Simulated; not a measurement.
A series of calculations on SiH$_{4}$ClF

### Relaxation

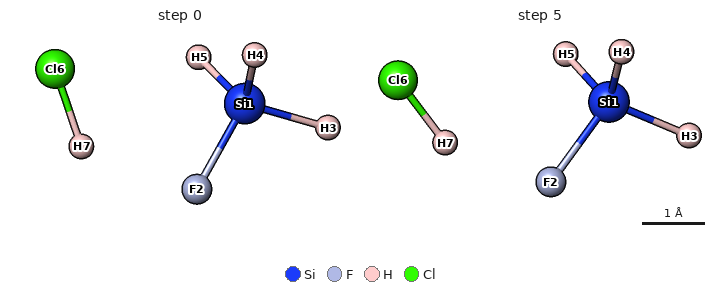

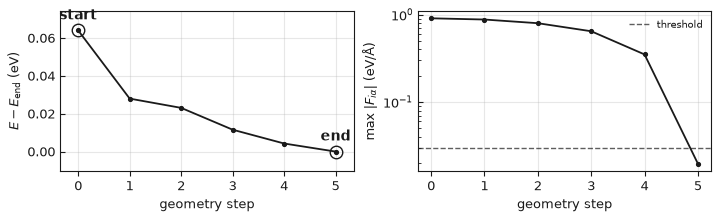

First and last geometry of a relaxation of SiH$_{4}$ClF, with the history of the run. A ball-and-stick model, seen at a tilt.

The run was meant to prepare an end point of a later path (reaction) calculation, from a guessed geometry; whether the relaxed structure still is that end point isn't judged here.

Method: RKS PBE0-D4/def2-SVP.

Input file:
```yaml
crystal:
  periodic: [false, false, false]
  atoms:
    - { symbol: Si, position_ang: [0.218067, 0.0, -0.070422] }
    - { symbol: F, position_ang: [0.247003, 0.0, 1.54654] }
    - { symbol: H, position_ang: [1.643708, 0.0, -0.512433] }
    - { symbol: H, position_ang: [-0.452282, 1.235558, -0.553808] }
    - { symbol: H, position_ang: [-0.452282, -1.235558, -0.553808] }
    - { symbol: Cl, position_ang: [-2.86158, 0.0, 1.209996] }
    - { symbol: H, position_ang: [-1.813832, 0.0, 2.030536] }
basis:
  gaussian: { orbitals: def2-SVP }
hamiltonian:
  xc: pbe0
  dispersion: d4
relax:
  f_tol: 0.03
  max_steps: 50
```

Launched with:
```bash
dft run input.yaml --threads 1 --pin off --max-ram 2048MiB --backend cpu --events-out ev --progress --plain --runs-dir out
```

> What do the curves and the structures tell?

It converged. The atom that moves furthest after the best rigid fit is Cl6 (0.35 Å). Largest moves by element: Cl 0.35 Å, F 0.16 Å, H 0.13 Å, Si 0.08 Å. Among the contacts that change: Cl6–H7 1.331 → 1.293 Å, Si1–F2 1.617 → 1.643 Å, Si1–H3 1.493 → 1.488 Å. After 5 geometry steps the energy has fallen by 0.064 eV. The largest force component goes from 0.91 to 0.02 eV/Å.

### Relaxation

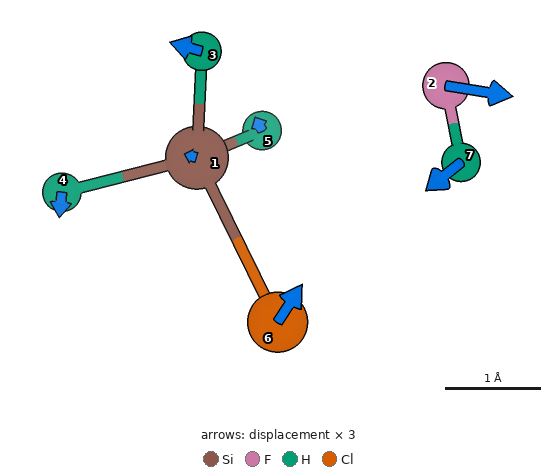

This is a relaxation of SiH4ClF. The starting structure is drawn; blue arrows show the displacements, 3 times their true length. The two geometries are superimposed by the best rigid fit.

Style: ball-and-stick. Shown at a tilt.

The run was meant to prepare an end point of a later path (reaction) calculation, from a guessed geometry; whether the relaxed structure still is that end point isn't judged here.

Theory: RKS PBE0-D4/def2-SVP.

The input:
```yaml
crystal:
  periodic: [false, false, false]
  atoms:
    - { symbol: Si, position_ang: [-0.438337, 0.190857, -0.376227] }
    - { symbol: F, position_ang: [0.094591, -0.773026, 2.194334] }
    - { symbol: H, position_ang: [0.733466, 0.853736, 0.24377] }
    - { symbol: H, position_ang: [-0.675797, 0.763864, -1.731219] }
    - { symbol: H, position_ang: [-0.30834, -1.283784, -0.476138] }
    - { symbol: Cl, position_ang: [-2.182607, 0.663714, 0.726418] }
    - { symbol: H, position_ang: [-0.694176, -0.415361, 2.515663] }
basis:
  gaussian: { orbitals: def2-SVP }
hamiltonian:
  xc: pbe0
  dispersion: d4
relax:
  f_tol: 0.03
  max_steps: 50
output:
  orbitals: {}
```

Command:
```bash
dft run input.yaml --threads 1 --pin off --max-ram 2048MiB --backend cpu --events-out ev --progress --plain --runs-dir out
```

Q: Describe the change and its energy.

A: The atom that moves furthest after the best rigid fit is F2 (0.25 Å). By element the largest moves are F 0.25 Å, H 0.19 Å, Cl 0.17 Å, Si 0.05 Å. Among the contacts that change: Si1–Cl6 2.117 → 2.096 Å, F2–H7 0.924 → 0.929 Å. After 5 accepted moves (6 points after the start) the energy has fallen by 5.82 kJ/mol. The largest force component goes from 0.41 to 0.021 eV/Å. The line search rejected the trial step at point 1 of the run, counted from 0.

Limits of the set-up: the start holds two separate molecules, 2.6 Å apart at their closest, whose relative position is a soft coordinate.

### Path

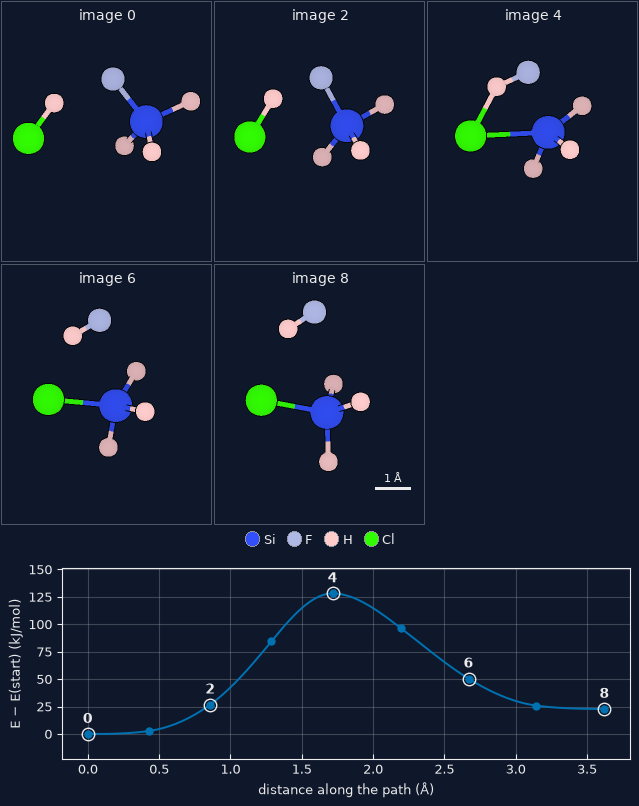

NEB run on SiH4ClF. Images are numbered from 0 (start) to 8 (end). Style: ball-and-stick. Shown at a tilt.

Theory: RKS PBE0-D4/def2-SVP. Set-up: 7 movable images; climbing image; force threshold 0.05 eV/Å; iteration limit 60; starting path through a guess of the saddle point.

> Read off the barrier and say what moves.

Breaking: Cl–H (1.29 → 2.24 Å), F–Si (1.64 → 3.07 Å). Forming: F–H (1.94 → 0.93 Å), Cl–Si (3.68 → 2.10 Å). Forward barrier 128.2 kJ/mol, backward barrier 105.4 kJ/mol, with image 4 at the top; the reaction energy is +22.8 kJ/mol. The band converged in 13 iterations. The largest component of the band force went from 4.1 to 0.018 eV/Å. The climbing image converged on the top of the path. Its vibrational analysis gives one imaginary mode (438i cm⁻¹), as a transition state must have.

Wall-clock times: PBE0-D4/def2-SVP relaxation (2 runs, 7 atoms), 13 to 14 s each; PBE0-D4/def2-SVP vibrational analysis, 47 s; PBE0-D4/def2-SVP path search (7 atoms), 2.3 min. They ran on one thread of Intel Xeon at 2.6 GHz (Ice Lake). This isn't a like-for-like benchmark. The hosts were shared, so the times are rough. The program was a development build.
